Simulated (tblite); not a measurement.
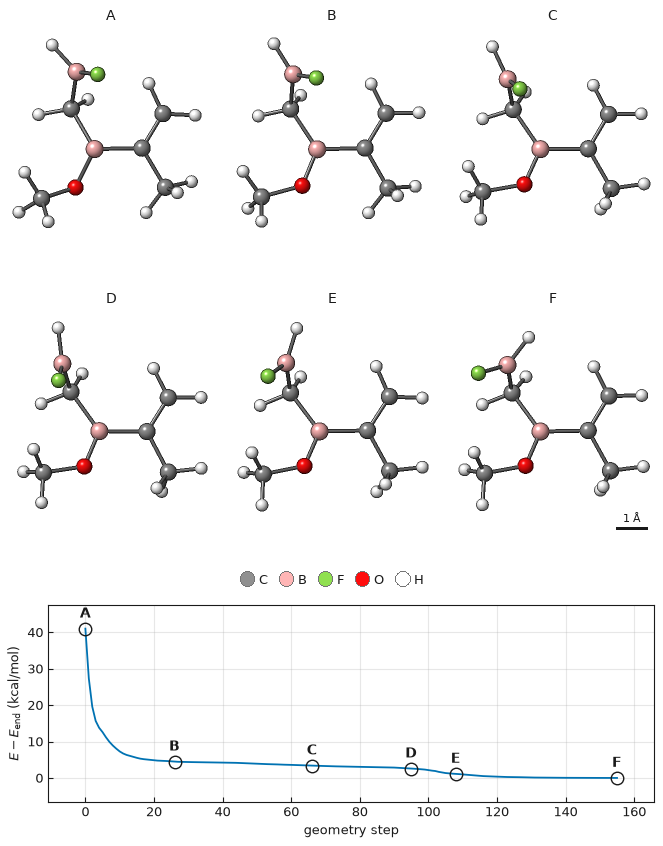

Frames of a relaxation of C5H11B2FO, marked on the history of the run. A ball-and-stick model, seen face on.

All numbers below come from GFN2-xTB geometry optimisation, gas phase in tblite 0.8.0. 

### What happens along the run?

After 155 geometry steps the energy has fallen by 41.0 kcal/mol. The F atom moves most after the best rigid fit: 2.09 Å. By element the largest moves are F 2.09 Å, H 1.26 Å, O 0.78 Å, B 0.50 Å, C 0.42 Å. Among the contacts that change: B–O 1.473 → 1.334 Å, B–F 1.439 → 1.326 Å, C–H 1.122 → 1.086 Å, C–O 1.374 → 1.407 Å. Bond angles that change, for instance: B–O–C 114.1° → 126.2°, C–B–H 115.3° → 125.3°, C–B–O 114.5° → 123.0°. Among other motions, groups turn about C–O by about 85°, C–C by about 35°. The run took 1.5 s on 1 thread of Intel(R) Xeon(R) Processor @ 2.70GHz, with other jobs on the host. From step 0 to 26: the O atom moves most (0.59 Å), energy −36.5 kcal/mol. From step 26 to 66: the F atom moves most (0.72 Å), energy −1.07 kcal/mol. From step 66 to 95: the F atom moves most (0.69 Å), energy −0.83 kcal/mol. From step 95 to 108: an H atom moves most (0.57 Å), energy −1.46 kcal/mol. From step 108 to 155: an H atom moves most (0.51 Å), energy −1.12 kcal/mol.
